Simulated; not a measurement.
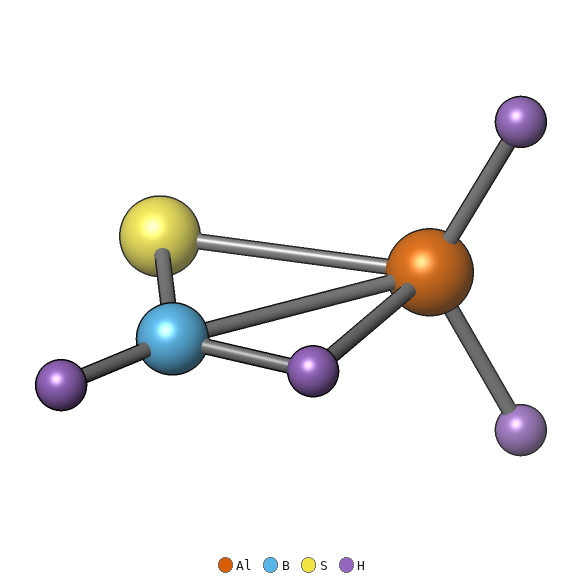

Source: calculation with the program.

Ball-and-stick drawing of a structure. Every bond is drawn as one stick, whatever its order.

**Count the atoms of each element.**

AlBH4S, 7 atoms: 1 aluminium, 1 boron, 4 hydrogen and 1 sulfur.

**Count the bonded pairs by element.**

3 Al–H, 2 B–H, 1 Al–B, 1 B–S, 1 Al–S. Sticks follow a distance rule.

**Give the symmetry (Schoenflies symbol).**

Cs.

Run time: the PBE0-D4/def2-TZVP run behind this (7 atoms in its input) took 20 s of wall time on 2 threads of Arm Neoverse V1. The host was shared, so the time is rough. The program was a development build.
